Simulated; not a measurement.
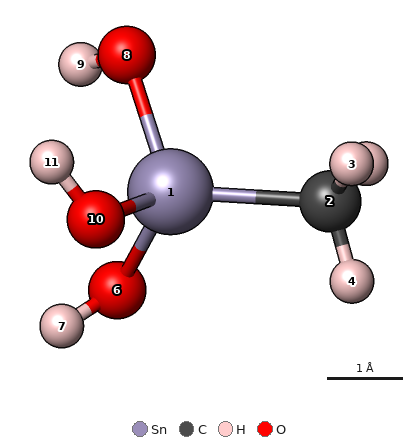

The structure as given in the input (ball-and-stick view, seen at a tilt; atoms are numbered from 1 in the order of the input). Sticks mark near contacts. Bond lengths as drawn: C–H 1.11 Å, C–Sn 2.15 Å, H–O 0.98 Å and O–Sn 2.01 Å.

# CH$_{6}$O$_{3}$Sn: molecular dynamics (part 1 of 5)

The run: molecular dynamics of CH$_{6}$O$_{3}$Sn. Method and program: RKS PBE/def2-SVP.

It belongs to a series of runs on one base structure; here: dynamics from the start. Figures and captions count atoms from 1; the log counts them from 0 in places.

### The program's output
```
Engine: dft, aarch64-unknown-linux-gnu
Functional definition: PBE
  parameter kappa = 0.804
  parameter beta = 0.06672455060314922
  exchange = pbe_x(kappa = kappa, mu = beta*pi^2/3)
  correlation = pbe_c(beta = beta)
1226 factors; their error is unknown
mean field evaluation 1: about -13073.0451 eV, gradient 1.1e2 eV
mean field evaluation 2: about -12998.2097 eV, gradient 2.1e2 eV
mean field evaluation 4: about -13093.6925 eV, gradient 1.9e1 eV
mean field evaluation 8: about -13094.6556 eV, gradient 8.1e-2 eV
mean field evaluation 16: about -13094.6231 eV, gradient 2.2e-5 eV
mean field -13094.62309914 eV, -481.2185230392 hartree, gradient 2.2e-5 eV, S^2 0.000000; 0 other end points of the search recorded, 0 dependent functions left out
the calculation of the forces begins
reference -13094.62314219 eV, -481.2185246212 hartree; 29, 29 occupied and 83, 83 virtual orbitals, 1226 factors
md step     0: t =     0.00 fs  T =   272.7 K (target 300.0 K)  F+E_penalty+E_count = -13094.62309914 eV  E_kin = 0.387780 eV  (28 SCF iters)
these checks for a lower state are left out or cut short: starts, cluster_reference, orbital_swaps, neighbouring_geometries, increment
1226 factors; their error is unknown
mean field -13094.60894902 eV, -481.2180030318 hartree, gradient 1.3e-5 eV, S^2 0.000000; 0 other end points of the search recorded, 0 dependent functions left out
the calculation of the forces begins
reference -13094.60899223 eV, -481.2180046196 hartree; 29, 29 occupied and 83, 83 virtual orbitals, 1226 factors
md step     1: t =     0.50 fs  T =   265.2 K (target 300.0 K)  F+E_penalty+E_count = -13094.60894902 eV  E_kin = 0.377067 eV  (30 SCF iters)
[... from here on the SCF iterations and repeated set-up lines of each step are left out, up to the last step ...]
md step     2: t =     1.00 fs  T =   243.6 K (target 300.0 K)  F+E_penalty+E_count = -13094.57247857 eV  E_kin = 0.346389 eV  (30 SCF iters)
md step     3: t =     1.50 fs  T =   219.9 K (target 300.0 K)  F+E_penalty+E_count = -13094.52850189 eV  E_kin = 0.312663 eV  (30 SCF iters)
md step     4: t =     2.00 fs  T =   205.7 K (target 300.0 K)  F+E_penalty+E_count = -13094.49347525 eV  E_kin = 0.292502 eV  (30 SCF iters)
md step     5: t =     2.50 fs  T =   178.6 K (target 300.0 K)  F+E_penalty+E_count = -13094.47731359 eV  E_kin = 0.253951 eV  (30 SCF iters)
md step     6: t =     3.00 fs  T =   182.9 K (target 300.0 K)  F+E_penalty+E_count = -13094.48240510 eV  E_kin = 0.260103 eV  (30 SCF iters)
md step     7: t =     3.50 fs  T =   209.5 K (target 300.0 K)  F+E_penalty+E_count = -13094.50375286 eV  E_kin = 0.297884 eV  (31 SCF iters)
md step     8: t =     4.00 fs  T =   220.7 K (target 300.0 K)  F+E_penalty+E_count = -13094.52846351 eV  E_kin = 0.313825 eV  (30 SCF iters)
md step     9: t =     4.50 fs  T =   235.7 K (target 300.0 K)  F+E_penalty+E_count = -13094.53976195 eV  E_kin = 0.335146 eV  (30 SCF iters)
md step    10: t =     5.00 fs  T =   228.2 K (target 300.0 K)  F+E_penalty+E_count = -13094.52431570 eV  E_kin = 0.324520 eV  (30 SCF iters)
md step    11: t =     5.50 fs  T =   216.0 K (target 300.0 K)  F+E_penalty+E_count = -13094.48036177 eV  E_kin = 0.307185 eV  (30 SCF iters)
md step    12: t =     6.00 fs  T =   160.5 K (target 300.0 K)  F+E_penalty+E_count = -13094.42301590 eV  E_kin = 0.228259 eV  (30 SCF iters)
md step    13: t =     6.50 fs  T =   139.6 K (target 300.0 K)  F+E_penalty+E_count = -13094.37744737 eV  E_kin = 0.198519 eV  (30 SCF iters)
md step    14: t =     7.00 fs  T =   131.2 K (target 300.0 K)  F+E_penalty+E_count = -13094.36400845 eV  E_kin = 0.186483 eV  (30 SCF iters)
md step    15: t =     7.50 fs  T =   150.9 K (target 300.0 K)  F+E_penalty+E_count = -13094.38511537 eV  E_kin = 0.214509 eV  (30 SCF iters)
md step    16: t =     8.00 fs  T =   167.9 K (target 300.0 K)  F+E_penalty+E_count = -13094.41947353 eV  E_kin = 0.238685 eV  (30 SCF iters)
md step    17: t =     8.50 fs  T =   183.8 K (target 300.0 K)  F+E_penalty+E_count = -13094.44417112 eV  E_kin = 0.261346 eV  (30 SCF iters)
md step    18: t =     9.00 fs  T =   184.7 K (target 300.0 K)  F+E_penalty+E_count = -13094.44471584 eV  E_kin = 0.262673 eV  (28 SCF iters)
md step    19: t =     9.50 fs  T =   178.5 K (target 300.0 K)  F+E_penalty+E_count = -13094.42130046 eV  E_kin = 0.253752 eV  (30 SCF iters)
md step    20: t =    10.00 fs  T =   157.0 K (target 300.0 K)  F+E_penalty+E_count = -13094.38724025 eV  E_kin = 0.223298 eV  (30 SCF iters)
md step    21: t =    10.50 fs  T =   146.3 K (target 300.0 K)  F+E_penalty+E_count = -13094.35424391 eV  E_kin = 0.207983 eV  (30 SCF iters)
md step    22: t =    11.00 fs  T =   131.2 K (target 300.0 K)  F+E_penalty+E_count = -13094.33446829 eV  E_kin = 0.186586 eV  (30 SCF iters)
md step    23: t =    11.50 fs  T =   141.4 K (target 300.0 K)  F+E_penalty+E_count = -13094.33790140 eV  E_kin = 0.201004 eV  (30 SCF iters)
md step    24: t =    12.00 fs  T =   155.5 K (target 300.0 K)  F+E_penalty+E_count = -13094.36046003 eV  E_kin = 0.221097 eV  (31 SCF iters)
md step    25: t =    12.50 fs  T =   190.4 K (target 300.0 K)  F+E_penalty+E_count = -13094.39211210 eV  E_kin = 0.270692 eV  (30 SCF iters)
md step    26: t =    13.00 fs  T =   218.1 K (target 300.0 K)  F+E_penalty+E_count = -13094.42300168 eV  E_kin = 0.310126 eV  (30 SCF iters)
md step    27: t =    13.50 fs  T =   233.0 K (target 300.0 K)  F+E_penalty+E_count = -13094.44299088 eV  E_kin = 0.331225 eV  (30 SCF iters)
md step    28: t =    14.00 fs  T =   233.4 K (target 300.0 K)  F+E_penalty+E_count = -13094.44398013 eV  E_kin = 0.331906 eV  (30 SCF iters)
md step    29: t =    14.50 fs  T =   216.3 K (target 300.0 K)  F+E_penalty+E_count = -13094.42292509 eV  E_kin = 0.307529 eV  (30 SCF iters)
md step    30: t =    15.00 fs  T =   204.4 K (target 300.0 K)  F+E_penalty+E_count = -13094.39082054 eV  E_kin = 0.290569 eV  (30 SCF iters)
md step    31: t =    15.50 fs  T =   193.7 K (target 300.0 K)  F+E_penalty+E_count = -13094.36910592 eV  E_kin = 0.275456 eV  (30 SCF iters)
md step    32: t =    16.00 fs  T =   192.8 K (target 300.0 K)  F+E_penalty+E_count = -13094.37346710 eV  E_kin = 0.274146 eV  (30 SCF iters)
md step    33: t =    16.50 fs  T =   217.5 K (target 300.0 K)  F+E_penalty+E_count = -13094.40492888 eV  E_kin = 0.309277 eV  (30 SCF iters)
md step    34: t =    17.00 fs  T =   236.8 K (target 300.0 K)  F+E_penalty+E_count = -13094.44791664 eV  E_kin = 0.336735 eV  (30 SCF iters)
md step    35: t =    17.50 fs  T =   253.8 K (target 300.0 K)  F+E_penalty+E_count = -13094.47651717 eV  E_kin = 0.360861 eV  (30 SCF iters)
md step    36: t =    18.00 fs  T =   268.0 K (target 300.0 K)  F+E_penalty+E_count = -13094.47768007 eV  E_kin = 0.381002 eV  (30 SCF iters)
md step    37: t =    18.50 fs  T =   239.7 K (target 300.0 K)  F+E_penalty+E_count = -13094.45424585 eV  E_kin = 0.340872 eV  (29 SCF iters)
md step    38: t =    19.00 fs  T =   203.0 K (target 300.0 K)  F+E_penalty+E_count = -13094.42024278 eV  E_kin = 0.288573 eV  (30 SCF iters)
md step    39: t =    19.50 fs  T =   166.1 K (target 300.0 K)  F+E_penalty+E_count = -13094.39166689 eV  E_kin = 0.236222 eV  (30 SCF iters)
md step    40: t =    20.00 fs  T =   164.6 K (target 300.0 K)  F+E_penalty+E_count = -13094.38247083 eV  E_kin = 0.234081 eV  (30 SCF iters)
md step    41: t =    20.50 fs  T =   175.6 K (target 300.0 K)  F+E_penalty+E_count = -13094.39762343 eV  E_kin = 0.249683 eV  (30 SCF iters)
md step    42: t =    21.00 fs  T =   201.9 K (target 300.0 K)  F+E_penalty+E_count = -13094.43076007 eV  E_kin = 0.287050 eV  (30 SCF iters)
md step    43: t =    21.50 fs  T =   242.1 K (target 300.0 K)  F+E_penalty+E_count = -13094.47364400 eV  E_kin = 0.344232 eV  (31 SCF iters)
md step    44: t =    22.00 fs  T =   278.3 K (target 300.0 K)  F+E_penalty+E_count = -13094.51332686 eV  E_kin = 0.395699 eV  (30 SCF iters)
md step    45: t =    22.50 fs  T =   296.4 K (target 300.0 K)  F+E_penalty+E_count = -13094.53379449 eV  E_kin = 0.421456 eV  (30 SCF iters)
md step    46: t =    23.00 fs  T =   305.1 K (target 300.0 K)  F+E_penalty+E_count = -13094.52391639 eV  E_kin = 0.433764 eV  (31 SCF iters)
md step    47: t =    23.50 fs  T =   287.3 K (target 300.0 K)  F+E_penalty+E_count = -13094.48090898 eV  E_kin = 0.408535 eV  (30 SCF iters)
md step    48: t =    24.00 fs  T =   224.0 K (target 300.0 K)  F+E_penalty+E_count = -13094.42209951 eV  E_kin = 0.318550 eV  (30 SCF iters)
md step    49: t =    24.50 fs  T =   196.8 K (target 300.0 K)  F+E_penalty+E_count = -13094.38222744 eV  E_kin = 0.279863 eV  (30 SCF iters)
md step    50: t =    25.00 fs  T =   199.1 K (target 300.0 K)  F+E_penalty+E_count = -13094.38323324 eV  E_kin = 0.283090 eV  (31 SCF iters)
md step    51: t =    25.50 fs  T =   233.9 K (target 300.0 K)  F+E_penalty+E_count = -13094.42002995 eV  E_kin = 0.332565 eV  (30 SCF iters)
md step    52: t =    26.00 fs  T =   254.6 K (target 300.0 K)  F+E_penalty+E_count = -13094.46631216 eV  E_kin = 0.361958 eV  (31 SCF iters)
md step    53: t =    26.50 fs  T =   249.9 K (target 300.0 K)  F+E_penalty+E_count = -13094.49344585 eV  E_kin = 0.355253 eV  (30 SCF iters)
md step    54: t =    27.00 fs  T =   261.8 K (target 300.0 K)  F+E_penalty+E_count = -13094.48947704 eV  E_kin = 0.372218 eV  (31 SCF iters)
md step    55: t =    27.50 fs  T =   234.3 K (target 300.0 K)  F+E_penalty+E_count = -13094.45967361 eV  E_kin = 0.333136 eV  (30 SCF iters)
md step    56: t =    28.00 fs  T =   231.0 K (target 300.0 K)  F+E_penalty+E_count = -13094.41414185 eV  E_kin = 0.328444 eV  (30 SCF iters)
md step    57: t =    28.50 fs  T =   198.5 K (target 300.0 K)  F+E_penalty+E_count = -13094.36690666 eV  E_kin = 0.282303 eV  (30 SCF iters)
md step    58: t =    29.00 fs  T =   197.3 K (target 300.0 K)  F+E_penalty+E_count = -13094.33512647 eV  E_kin = 0.280580 eV  (30 SCF iters)
md step    59: t =    29.50 fs  T =   187.8 K (target 300.0 K)  F+E_penalty+E_count = -13094.32748001 eV  E_kin = 0.267035 eV  (31 SCF iters)
md step    60: t =    30.00 fs  T =   195.9 K (target 300.0 K)  F+E_penalty+E_count = -13094.34390438 eV  E_kin = 0.278492 eV  (30 SCF iters)
md step    61: t =    30.50 fs  T =   220.3 K (target 300.0 K)  F+E_penalty+E_count = -13094.37547074 eV  E_kin = 0.313280 eV  (31 SCF iters)
md step    62: t =    31.00 fs  T =   258.1 K (target 300.0 K)  F+E_penalty+E_count = -13094.41022250 eV  E_kin = 0.366916 eV  (30 SCF iters)
md step    63: t =    31.50 fs  T =   249.9 K (target 301.6 K)  F+E_penalty+E_count = -13094.43426072 eV  E_kin = 0.355337 eV  (30 SCF iters)
md step    64: t =    32.00 fs  T =   245.3 K (target 304.8 K)  F+E_penalty+E_count = -13094.43826412 eV  E_kin = 0.348816 eV  (30 SCF iters)
md step    65: t =    32.50 fs  T =   239.5 K (target 308.0 K)  F+E_penalty+E_count = -13094.41972353 eV  E_kin = 0.340553 eV  (30 SCF iters)
md step    66: t =    33.00 fs  T =   202.9 K (target 311.2 K)  F+E_penalty+E_count = -13094.38470448 eV  E_kin = 0.288428 eV  (31 SCF iters)
md step    67: t =    33.50 fs  T =   185.8 K (target 314.4 K)  F+E_penalty+E_count = -13094.35039490 eV  E_kin = 0.264181 eV  (30 SCF iters)
md step    68: t =    34.00 fs  T =   173.3 K (target 317.6 K)  F+E_penalty+E_count = -13094.33425179 eV  E_kin = 0.246463 eV  (30 SCF iters)
md step    69: t =    34.50 fs  T =   180.4 K (target 320.7 K)  F+E_penalty+E_count = -13094.33910943 eV  E_kin = 0.256465 eV  (31 SCF iters)
md step    70: t =    35.00 fs  T =   208.4 K (target 323.9 K)  F+E_penalty+E_count = -13094.35528332 eV  E_kin = 0.296247 eV  (30 SCF iters)
md step    71: t =    35.50 fs  T =   212.9 K (target 327.1 K)  F+E_penalty+E_count = -13094.36867483 eV  E_kin = 0.302670 eV  (31 SCF iters)
md step    72: t =    36.00 fs  T =   220.3 K (target 330.3 K)  F+E_penalty+E_count = -13094.37323417 eV  E_kin = 0.313171 eV  (31 SCF iters)
md step    73: t =    36.50 fs  T =   224.2 K (target 333.5 K)  F+E_penalty+E_count = -13094.36848567 eV  E_kin = 0.318802 eV  (31 SCF iters)
md step    74: t =    37.00 fs  T =   220.1 K (target 336.7 K)  F+E_penalty+E_count = -13094.35816749 eV  E_kin = 0.313006 eV  (30 SCF iters)
md step    75: t =    37.50 fs  T =   232.4 K (target 339.9 K)  F+E_penalty+E_count = -13094.34903308 eV  E_kin = 0.330431 eV  (30 SCF iters)
md step    76: t =    38.00 fs  T =   248.9 K (target 343.1 K)  F+E_penalty+E_count = -13094.34290440 eV  E_kin = 0.353920 eV  (30 SCF iters)
md step    77: t =    38.50 fs  T =   228.6 K (target 346.3 K)  F+E_penalty+E_count = -13094.33561023 eV  E_kin = 0.324981 eV  (29 SCF iters)
md step    78: t =    39.00 fs  T =   228.6 K (target 349.5 K)  F+E_penalty+E_count = -13094.32824573 eV  E_kin = 0.325094 eV  (31 SCF iters)
md step    79: t =    39.50 fs  T =   219.4 K (target 352.7 K)  F+E_penalty+E_count = -13094.32589314 eV  E_kin = 0.311888 eV  (30 SCF iters)
md step    80: t =    40.00 fs  T =   229.3 K (target 355.9 K)  F+E_penalty+E_count = -13094.33262476 eV  E_kin = 0.325987 eV  (31 SCF iters)
md step    81: t =    40.50 fs  T =   218.1 K (target 359.0 K)  F+E_penalty+E_count = -13094.34177906 eV  E_kin = 0.310170 eV  (31 SCF iters)
md step    82: t =    41.00 fs  T =   214.5 K (target 362.2 K)  F+E_penalty+E_count = -13094.34934650 eV  E_kin = 0.305059 eV  (30 SCF iters)
md step    83: t =    41.50 fs  T =   208.1 K (target 365.4 K)  F+E_penalty+E_count = -13094.35289919 eV  E_kin = 0.295855 eV  (31 SCF iters)
md step    84: t =    42.00 fs  T =   214.4 K (target 368.6 K)  F+E_penalty+E_count = -13094.35411370 eV  E_kin = 0.304852 eV  (31 SCF iters)
md step    85: t =    42.50 fs  T =   220.3 K (target 371.8 K)  F+E_penalty+E_count = -13094.35670550 eV  E_kin = 0.313169 eV  (31 SCF iters)
md step    86: t =    43.00 fs  T =   230.4 K (target 375.0 K)  F+E_penalty+E_count = -13094.36453698 eV  E_kin = 0.327585 eV  (30 SCF iters)
md step    87: t =    43.50 fs  T =   248.8 K (target 378.2 K)  F+E_penalty+E_count = -13094.37566244 eV  E_kin = 0.353801 eV  (30 SCF iters)
md step    88: t =    44.00 fs  T =   261.9 K (target 381.4 K)  F+E_penalty+E_count = -13094.38109127 eV  E_kin = 0.372434 eV  (30 SCF iters)
md step    89: t =    44.50 fs  T =   270.5 K (target 384.6 K)  F+E_penalty+E_count = -13094.37195313 eV  E_kin = 0.384640 eV  (30 SCF iters)
md step    90: t =    45.00 fs  T =   253.0 K (target 387.8 K)  F+E_penalty+E_count = -13094.34811019 eV  E_kin = 0.359750 eV  (31 SCF iters)
md step    91: t =    45.50 fs  T =   248.3 K (target 391.0 K)  F+E_penalty+E_count = -13094.32201691 eV  E_kin = 0.353018 eV  (31 SCF iters)
md step    92: t =    46.00 fs  T =   259.4 K (target 394.1 K)  F+E_penalty+E_count = -13094.30762881 eV  E_kin = 0.368877 eV  (30 SCF iters)
md step    93: t =    46.50 fs  T =   270.5 K (target 397.3 K)  F+E_penalty+E_count = -13094.30756391 eV  E_kin = 0.384597 eV  (30 SCF iters)
md step    94: t =    47.00 fs  T =   268.5 K (target 400.5 K)  F+E_penalty+E_count = -13094.32157840 eV  E_kin = 0.381840 eV  (31 SCF iters)
md step    95: t =    47.50 fs  T =   294.4 K (target 403.7 K)  F+E_penalty+E_count = -13094.34948247 eV  E_kin = 0.418545 eV  (31 SCF iters)
md step    96: t =    48.00 fs  T =   337.7 K (target 406.9 K)  F+E_penalty+E_count = -13094.38309684 eV  E_kin = 0.480140 eV  (29 SCF iters)
md step    97: t =    48.50 fs  T =   336.1 K (target 410.1 K)  F+E_penalty+E_count = -13094.41135732 eV  E_kin = 0.477828 eV  (30 SCF iters)
md step    98: t =    49.00 fs  T =   349.4 K (target 413.3 K)  F+E_penalty+E_count = -13094.42891444 eV  E_kin = 0.496800 eV  (30 SCF iters)
md step    99: t =    49.50 fs  T =   363.6 K (target 416.5 K)  F+E_penalty+E_count = -13094.43247972 eV  E_kin = 0.516930 eV  (30 SCF iters)
md step   100: t =    50.00 fs  T =   352.7 K (target 419.7 K)  F+E_penalty+E_count = -13094.41932425 eV  E_kin = 0.501489 eV  (31 SCF iters)
md step   101: t =    50.50 fs  T =   340.5 K (target 422.9 K)  F+E_penalty+E_count = -13094.39557026 eV  E_kin = 0.484072 eV  (31 SCF iters)
md step   102: t =    51.00 fs  T =   374.3 K (target 426.1 K)  F+E_penalty+E_count = -13094.37044017 eV  E_kin = 0.532182 eV  (30 SCF iters)
md step   103: t =    51.50 fs  T =   393.0 K (target 429.3 K)  F+E_penalty+E_count = -13094.35520629 eV  E_kin = 0.558766 eV  (30 SCF iters)
md step   104: t =    52.00 fs  T =   394.5 K (target 432.4 K)  F+E_penalty+E_count = -13094.35899313 eV  E_kin = 0.560856 eV  (30 SCF iters)
md step   105: t =    52.50 fs  T =   407.4 K (target 435.6 K)  F+E_penalty+E_count = -13094.38074528 eV  E_kin = 0.579313 eV  (30 SCF iters)
md step   106: t =    53.00 fs  T =   432.4 K (target 438.8 K)  F+E_penalty+E_count = -13094.41321427 eV  E_kin = 0.614812 eV  (30 SCF iters)
md step   107: t =    53.50 fs  T =   471.9 K (target 442.0 K)  F+E_penalty+E_count = -13094.44120005 eV  E_kin = 0.670940 eV  (30 SCF iters)
md step   108: t =    54.00 fs  T =   459.2 K (target 445.2 K)  F+E_penalty+E_count = -13094.44580514 eV  E_kin = 0.652903 eV  (30 SCF iters)
md step   109: t =    54.50 fs  T =   443.3 K (target 448.4 K)  F+E_penalty+E_count = -13094.41870339 eV  E_kin = 0.630272 eV  (30 SCF iters)
md step   110: t =    55.00 fs  T =   398.3 K (target 451.6 K)  F+E_penalty+E_count = -13094.36922320 eV  E_kin = 0.566257 eV  (30 SCF iters)
md step   111: t =    55.50 fs  T =   332.0 K (target 454.8 K)  F+E_penalty+E_count = -13094.31744981 eV  E_kin = 0.472066 eV  (31 SCF iters)
md step   112: t =    56.00 fs  T =   303.8 K (target 458.0 K)  F+E_penalty+E_count = -13094.27530966 eV  E_kin = 0.432023 eV  (31 SCF iters)
md step   113: t =    56.50 fs  T =   295.9 K (target 461.2 K)  F+E_penalty+E_count = -13094.25264377 eV  E_kin = 0.420745 eV  (31 SCF iters)
md step   114: t =    57.00 fs  T =   308.0 K (target 464.4 K)  F+E_penalty+E_count = -13094.25434131 eV  E_kin = 0.437907 eV  (31 SCF iters)
md step   115: t =    57.50 fs  T =   326.6 K (target 467.6 K)  F+E_penalty+E_count = -13094.27685658 eV  E_kin = 0.464342 eV  (30 SCF iters)
md step   116: t =    58.00 fs  T =   352.7 K (target 470.7 K)  F+E_penalty+E_count = -13094.31035695 eV  E_kin = 0.501502 eV  (29 SCF iters)
md step   117: t =    58.50 fs  T =   363.6 K (target 473.9 K)  F+E_penalty+E_count = -13094.33691688 eV  E_kin = 0.516957 eV  (30 SCF iters)
md step   118: t =    59.00 fs  T =   371.2 K (target 477.1 K)  F+E_penalty+E_count = -13094.34265629 eV  E_kin = 0.527793 eV  (30 SCF iters)
md step   119: t =    59.50 fs  T =   323.7 K (target 480.3 K)  F+E_penalty+E_count = -13094.32263019 eV  E_kin = 0.460303 eV  (31 SCF iters)
md step   120: t =    60.00 fs  T =   294.9 K (target 483.5 K)  F+E_penalty+E_count = -13094.28199055 eV  E_kin = 0.419258 eV  (30 SCF iters)
md step   121: t =    60.50 fs  T =   255.9 K (target 486.7 K)  F+E_penalty+E_count = -13094.22931644 eV  E_kin = 0.363905 eV  (30 SCF iters)
md step   122: t =    61.00 fs  T =   219.6 K (target 489.9 K)  F+E_penalty+E_count = -13094.17758493 eV  E_kin = 0.312247 eV  (30 SCF iters)
md step   123: t =    61.50 fs  T =   203.2 K (target 493.1 K)  F+E_penalty+E_count = -13094.14592956 eV  E_kin = 0.288944 eV  (30 SCF iters)
md step   124: t =    62.00 fs  T =   203.4 K (target 496.3 K)  F+E_penalty+E_count = -13094.15055888 eV  E_kin = 0.289212 eV  (30 SCF iters)
md step   125: t =    62.50 fs  T =   226.6 K (target 499.5 K)  F+E_penalty+E_count = -13094.18685106 eV  E_kin = 0.322208 eV  (30 SCF iters)
md step   126: t =    63.00 fs  T =   266.1 K (target 502.7 K)  F+E_penalty+E_count = -13094.23767575 eV  E_kin = 0.378331 eV  (31 SCF iters)
md step   127: t =    63.50 fs  T =   321.9 K (target 505.9 K)  F+E_penalty+E_count = -13094.28009999 eV  E_kin = 0.457661 eV  (31 SCF iters)
md step   128: t =    64.00 fs  T =   317.8 K (target 509.0 K)  F+E_penalty+E_count = -13094.29381209 eV  E_kin = 0.451907 eV  (30 SCF iters)
md step   129: t =    64.50 fs  T =   333.1 K (target 512.2 K)  F+E_penalty+E_count = -13094.27736847 eV  E_kin = 0.473578 eV  (30 SCF iters)
md step   130: t =    65.00 fs  T =   326.6 K (target 515.4 K)  F+E_penalty+E_count = -13094.24013422 eV  E_kin = 0.464430 eV  (31 SCF iters)
md step   131: t =    65.50 fs  T =   293.0 K (target 518.6 K)  F+E_penalty+E_count = -13094.20232914 eV  E_kin = 0.416572 eV  (30 SCF iters)
md step   132: t =    66.00 fs  T =   277.3 K (target 521.8 K)  F+E_penalty+E_count = -13094.18117574 eV  E_kin = 0.394217 eV  (30 SCF iters)
md step   133: t =    66.50 fs  T =   282.1 K (target 525.0 K)  F+E_penalty+E_count = -13094.17948246 eV  E_kin = 0.401175 eV  (30 SCF iters)
md step   134: t =    67.00 fs  T =   290.4 K (target 528.2 K)  F+E_penalty+E_count = -13094.19238528 eV  E_kin = 0.412977 eV  (31 SCF iters)
md step   135: t =    67.50 fs  T =   322.2 K (target 531.4 K)  F+E_penalty+E_count = -13094.21483308 eV  E_kin = 0.458081 eV  (30 SCF iters)
md step   136: t =    68.00 fs  T =   381.6 K (target 534.6 K)  F+E_penalty+E_count = -13094.24489404 eV  E_kin = 0.542558 eV  (30 SCF iters)
md step   137: t =    68.50 fs  T =   388.6 K (target 537.8 K)  F+E_penalty+E_count = -13094.27253038 eV  E_kin = 0.552484 eV  (30 SCF iters)
md step   138: t =    69.00 fs  T =   388.6 K (target 541.0 K)  F+E_penalty+E_count = -13094.28968184 eV  E_kin = 0.552577 eV  (30 SCF iters)
```

The PBE/def2-SVP dynamics run behind this (11 atoms in its input) took 4.2 min (wall time) on 4 threads of Arm Neoverse V2, with a peak memory of 0.15 GiB. Command: `dft run input.yaml --threads 4 --pin off --max-ram 5120MiB --backend cpu --events-out ev --progress --plain --runs-dir out`. The host was shared, so the time is rough. The program was a development build.
